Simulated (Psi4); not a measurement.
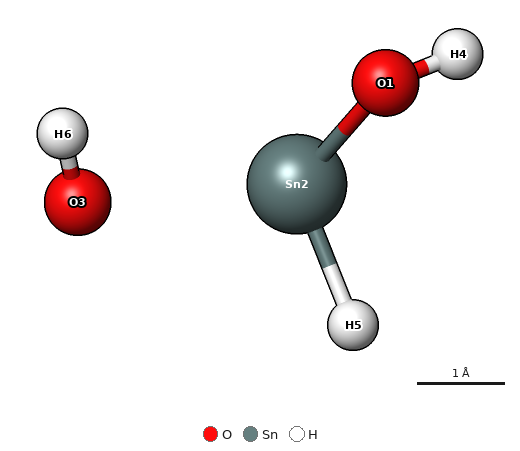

Figure 1. The structure (ball-and-stick view, seen at a tilt; atoms are numbered from 1 in the order of the input). Sticks mark near contacts.

Single-point calculation, with input and output: SnH3O2 (part 1 of 2)

- system: SnH3O2, multiplicity 2
- method: r2SCAN/def2-SVP, UKS, dispersion D4, core potentials def2 (Psi4 1.11)

**The program's output**
```
Psi4 1.11 release

   => Loading Basis Set <=

    Name: DEF2-SVP
    Role: ORBITAL
    Keyword: BASIS

    !!!  WARNING: ECP capability is in beta. Please check occupations closely.  !!!

         ---------------------------------------------------------
                                   SCF
                              UHF Reference
                        1 Threads,   1525 MiB Core
         ---------------------------------------------------------

  ==> Geometry <==

    Molecular point group: c1
    Full point group: C1

    Geometry (in Angstrom), charge = 0, multiplicity = 2:

       Center              X                  Y                   Z               Mass
    ------------   -----------------  -----------------  -----------------  -----------------
         O            0.006155834746     0.312629607182    -1.811964074920    15.994914619570
         SN           0.006155834746     0.312629607182     0.166111925080   119.902201630000
         O            0.006155834746    -2.590203425490     0.659711595286    15.994914619570
         H            0.151720558267     1.170809442906    -2.217463601872     1.007825032230
         H           -1.537070668912     0.856086355766     0.780370699919     1.007825032230
         H            0.457587640561    -3.074080973162    -0.038367078348     1.007825032230

  Running in c1 symmetry.

  Rotational constants: A =      0.29221  B =      0.11389  C =      0.08398 [cm^-1]
  Rotational constants: A =   8760.33317  B =   3414.40818  C =   2517.74403 [MHz]
  Nuclear repulsion =  115.934244329300739

  Charge       = 0
  Multiplicity = 2
  Electrons    = 41
  Nalpha       = 21
  Nbeta        = 20

  ==> Algorithm <==

  SCF Algorithm Type is DF.
  DIIS enabled.
  MOM disabled.
  Fractional occupation disabled.
  Guess Type is SAD.
  Energy threshold   = 1.00e-06
  Density threshold  = 1.00e-06
  Integral threshold = 1.00e-12

  ==> Primary Basis <==

  Basis Set: DEF2-SVP
    Blend: DEF2-SVP
    Number of shells: 31
    Number of basis functions: 69
    Number of Cartesian functions: 73
    Spherical Harmonics?: true
    Max angular momentum: 2

  Core potential: DEF2-SVP
    Number of shells: 4
    Number of ECP primitives: 18
    Number of ECP core electrons: 28
    Max angular momentum: 3

   => Loading Basis Set <=

    Name: (DEF2-SVP AUX)
    Role: JKFIT
    Keyword: DF_BASIS_SCF

  ==> Integral Setup <==

  DFHelper Memory: AOs need 0.017 GiB; user supplied 1.118 GiB.
  SCF_SUBTYPE=INCORE selected. In-core MEM_DF algorithm will be used.
  Using in-core AOs.

  ==> MemDFJK: Density-Fitted J/K Matrices <==

    J tasked:                   Yes
    K tasked:                   Yes
    wK tasked:                   No
    Memory [MiB]:              1144
    Algorithm:                 Core
    Schwarz Cutoff:           1E-12
    Mask sparsity (%):       3.1086
    Fitting Condition:        1E-10

   => Auxiliary Basis Set <=

  Basis Set: (DEF2-SVP AUX)
    Blend: DEF2-UNIVERSAL-JKFIT
    Number of shells: 114
    Number of basis functions: 426
    Number of Cartesian functions: 555
    Spherical Harmonics?: true
    Max angular momentum: 5

  Minimum eigenvalue in the overlap matrix is 3.7797824418E-02.
  Reciprocal condition number of the overlap matrix is 9.8565693289E-03.
    Using symmetric orthogonalization.

  ==> Pre-Iterations <==

  SCF Guess: Superposition of Atomic Densities via on-the-fly atomic UHF (no occupation information).

   -------------------------
    Irrep   Nso     Nmo
   -------------------------
     A         69      69
   -------------------------
    Total      69      69
   -------------------------

  ==> Iterations <==

                           Total Energy        Delta E     RMS |[F,P]|

   @DF-UHF iter SAD:  -361.95028571545691   -3.61950e+02   0.00000e+00
   @DF-UHF iter   1:  -364.26387823803680   -2.31359e+00   1.09624e-02 DIIS/ADIIS
   @DF-UHF iter   2:  -363.85582936109552    4.08049e-01   1.68138e-02 DIIS/ADIIS
   @DF-UHF iter   3:  -364.51787693807830   -6.62048e-01   3.31445e-03 DIIS/ADIIS
   @DF-UHF iter   4:  -364.54600202230438   -2.81251e-02   9.65045e-04 DIIS/ADIIS
   @DF-UHF iter   5:  -364.55310895022046   -7.10693e-03   5.54084e-04 DIIS/ADIIS
   @DF-UHF iter   6:  -364.55865304196811   -5.54409e-03   5.28493e-04 DIIS/ADIIS
   @DF-UHF iter   7:  -364.56432291255595   -5.66987e-03   5.90013e-04 DIIS/ADIIS
   @DF-UHF iter   8:  -364.55968697257299    4.63594e-03   4.91212e-04 DIIS/ADIIS
   @DF-UHF iter   9:  -364.55560217367889    4.08480e-03   3.65001e-04 DIIS/ADIIS
   @DF-UHF iter  10:  -364.55653393920022   -9.31766e-04   1.14652e-04 DIIS/ADIIS
   @DF-UHF iter  11:  -364.55676295473683   -2.29016e-04   7.12695e-05 DIIS
   @DF-UHF iter  12:  -364.55684031056535   -7.73558e-05   2.43859e-05 DIIS
   @DF-UHF iter  13:  -364.55685372109178   -1.34105e-05   1.53033e-05 DIIS
   @DF-UHF iter  14:  -364.55685909363643   -5.37254e-06   1.09214e-05 DIIS
   @DF-UHF iter  15:  -364.55686136855849   -2.27492e-06   5.13493e-06 DIIS
   @DF-UHF iter  16:  -364.55686232796535   -9.59407e-07   3.54299e-06 DIIS
   @DF-UHF iter  17:  -364.55686270921171   -3.81246e-07   2.39540e-06 DIIS
   @DF-UHF iter  18:  -364.55686288135229   -1.72141e-07   1.45331e-06 DIIS
   @DF-UHF iter  19:  -364.55686297400700   -9.26547e-08   5.83421e-07 DIIS
  Energy and wave function converged.

    Negative totally symmetric eigenvalue detected: -0.116709
    Wavefunction unstable!
    Lowest UHF->UHF stability eigenvalues:
       A -0.116709

    Rotating orbitals by 0.5 * pi / 2 radians along unstable eigenvector.
    Running SCF again with the rotated orbitals.
   @DF-UHF iter  20:  -364.32800147971540   -3.64328e+02   6.59719e-03 DIIS/ADIIS
   @DF-UHF iter  21:  -364.56907686032622   -2.41075e-01   3.89953e-03 DIIS/ADIIS
   @DF-UHF iter  22:  -364.60923718619227   -4.01603e-02   8.73066e-04 DIIS/ADIIS
   @DF-UHF iter  23:  -364.61646471676465   -7.22753e-03   4.38689e-04 DIIS/ADIIS
   @DF-UHF iter  24:  -364.61804533409111   -1.58062e-03   2.45222e-04 DIIS/ADIIS
   @DF-UHF iter  25:  -364.61916272334281   -1.11739e-03   1.40385e-04 DIIS/ADIIS
   @DF-UHF iter  26:  -364.61967949446290   -5.16771e-04   8.52799e-05 DIIS
   @DF-UHF iter  27:  -364.61991403629361   -2.34542e-04   4.83297e-05 DIIS
   @DF-UHF iter  28:  -364.61996953229232   -5.54960e-05   3.86480e-05 DIIS
   @DF-UHF iter  29:  -364.61999927623583   -2.97439e-05   3.33397e-05 DIIS
   @DF-UHF iter  30:  -364.62004101152763   -4.17353e-05   2.97479e-05 DIIS
   @DF-UHF iter  31:  -364.62007569550224   -3.46840e-05   2.82612e-05 DIIS
   @DF-UHF iter  32:  -364.62012143773597   -4.57422e-05   2.70206e-05 DIIS
   @DF-UHF iter  33:  -364.62020843688788   -8.69992e-05   2.49568e-05 DIIS
   @DF-UHF iter  34:  -364.62033705461448   -1.28618e-04   2.20913e-05 DIIS
   @DF-UHF iter  35:  -364.62038544699652   -4.83924e-05   1.81888e-05 DIIS
   @DF-UHF iter  36:  -364.62054081454193   -1.55368e-04   6.72268e-05 DIIS
   @DF-UHF iter  37:  -364.62054816164652   -7.34710e-06   5.49835e-05 DIIS
   @DF-UHF iter  38:  -364.62056156264288   -1.34010e-05   4.94593e-05 DIIS
   @DF-UHF iter  39:  -364.62056694550876   -5.38287e-06   3.51596e-05 DIIS
   @DF-UHF iter  40:  -364.62057404546147   -7.09995e-06   2.22907e-05 DIIS
   @DF-UHF iter  41:  -364.62057584440879   -1.79895e-06   1.13853e-05 DIIS
   @DF-UHF iter  42:  -364.62057662512342   -7.80715e-07   4.11515e-06 DIIS
   @DF-UHF iter  43:  -364.62057680062560   -1.75502e-07   2.71252e-06 DIIS
   @DF-UHF iter  44:  -364.62057683927293   -3.86473e-08   3.93809e-07 DIIS
    Wavefunction stable under totally symmetric rotations.
    Lowest totally symmetric eigenvalue: 0.005314
    Lowest UHF->UHF stability eigenvalues:
       A 0.005314

    Stability analysis over.

  ==> Post-Iterations <==

   @Spin Contamination Metric:   2.098516725E-01
   @S^2 Expected:                7.500000000E-01
   @S^2 Observed:                9.598516725E-01
   @S   Expected:                5.000000000E-01
   @S   Observed:                5.000000000E-01

    Orbital Energies [Eh]
    ---------------------

    Alpha Occupied:

       1A    -20.642037     2A    -20.514873     3A     -5.862784
       4A     -4.056372     5A     -4.048881     6A     -4.045470
       7A     -1.374689     8A     -1.340911     9A     -1.319712
      10A     -1.317937    11A     -1.315485    12A     -1.308799
      13A     -1.232764    14A     -0.693617    15A     -0.667296
      16A     -0.648151    17A     -0.571490    18A     -0.564059
      19A     -0.489760    20A     -0.457302    21A     -0.306334

    Alpha Virtual:

      22A      0.040237    23A      0.115442    24A      0.172824
      25A      0.186909    26A      0.240062    27A      0.312485
      28A      0.366210    29A      0.408384    30A      0.453036
      31A      0.506485    32A      0.536197    33A      0.544150
      34A      0.614256    35A      0.703403    36A      0.819336
      37A      0.916876    38A      0.945729    39A      1.122040
      40A      1.161413    41A      1.246405    42A      1.293370
      43A      1.317580    44A      1.331928    45A      1.440483
      46A      1.572913    47A      1.647108    48A      1.675039
      49A      1.716490    50A      1.784487    51A      1.831051
      52A      1.927308    53A      2.135577    54A      2.501025
      55A      2.591758    56A      2.888077    57A      2.893752
      58A      3.056140    59A      3.146571    60A      3.245562
      61A      3.302736    62A      3.376446    63A      3.378736
      64A      4.040426    65A      4.143252    66A     15.006127
      67A     15.161720    68A     15.703182    69A     52.361112

    Beta Occupied:

       1A    -20.602111     2A    -20.513608     3A     -5.862971
       4A     -4.056306     5A     -4.049075     6A     -4.045536
       7A     -1.340331     8A     -1.320104     9A     -1.317531
      10A     -1.315647    11A     -1.308989    12A     -1.230222
      13A     -1.225864    14A     -0.663018    15A     -0.646873
      16A     -0.559043    17A     -0.525310    18A     -0.479461
      19A     -0.453700    20A     -0.306455

    Beta Virtual:

      21A      0.022165    22A      0.111952    23A      0.121169
      24A      0.175173    25A      0.197423    26A      0.243623
      27A      0.317304    28A      0.377869    29A      0.391754
      30A      0.454633    31A      0.512848    32A      0.530139
      33A      0.558816    34A      0.618329    35A      0.708818
      36A      0.832154    37A      0.916753    38A      0.947750
      39A      1.182793    40A      1.230963    41A      1.275463
      42A      1.320304    43A      1.322261    44A      1.370432
      45A      1.473406    46A      1.575300    47A      1.655533
      48A      1.694901    49A      1.716720    50A      1.786649
      51A      1.832787    52A      1.927474    53A      2.137651
      54A      2.525616    55A      2.591967    56A      3.006019
      57A      3.010577    58A      3.059946    59A      3.150489
      60A      3.318364    61A      3.342571    62A      3.377190
      63A      3.380722    64A      4.071105    65A      4.143873
      66A     15.008624    67A     15.159232    68A     15.702969
      69A     52.361032

    Final Occupation by Irrep:
              A
    DOCC [    20 ]
    SOCC [     1 ]
    NA   [    21 ]
    NB   [    20 ]

  @DF-UHF Final Energy:  -364.62057683927293

   => Energetics <=

    Nuclear Repulsion Energy =            115.9342443293007392
    One-Electron Energy =                -816.5085964618184562
    Two-Electron Energy =                 335.9537752932447461
    Total Energy =                       -364.6205768392729283

  UHF NO Occupations:
  HONO-2 :   19  A 1.9984187
  HONO-1 :   20  A 1.8922940
  HONO-0 :   21  A 1.0000000
  LUNO+0 :   22  A 0.1077060
  LUNO+1 :   23  A 0.0015813
  LUNO+2 :   24  A 0.0005288
  LUNO+3 :   25  A 0.0004847

Computation Completed

Properties will be evaluated at   0.000000,   0.000000,   0.000000 [a0]

Properties computed using the SCF density matrix

 Multipole Moments:

 ------------------------------------------------------------------------------------
     Multipole            Electronic (a.u.)      Nuclear  (a.u.)        Total (a.u.)
 ------------------------------------------------------------------------------------

 L = 1.  Multiply by 2.5417464519 to convert [e a0] to [Debye]
 Dipole X            :          1.6506270           -1.3111690            0.3394581
 Dipole Y            :         23.4900286          -23.4135638            0.0764648
 Dipole Z            :         13.2457665          -13.3018152           -0.0560487
 Magnitude           :                                                    0.3524487

 ------------------------------------------------------------------------------------

	total time  =          5 seconds =       0.08 minutes

   => Loading Basis Set <=

    Name: DEF2-SVP
    Role: ORBITAL
    Keyword: BASIS

    !!!  WARNING: ECP capability is in beta. Please check occupations closely.  !!!

   => R2SCAN-D4(BJ,EEQ)ATM: Empirical Dispersion <=

        a1 =       0.515592
        a2 =       5.773429
       alp =      16.000000
        s6 =       1.000000
        s8 =       0.601875
        s9 =       1.000000
        ga =       3.000000
        gc =       2.000000
        wf =       6.000000
```

Timing: the Psi4 run behind this (6 atoms in its input) took 28 s (wall time) on one thread of AMD EPYC 7R43 (Zen 3). The host was shared, so the time is rough.
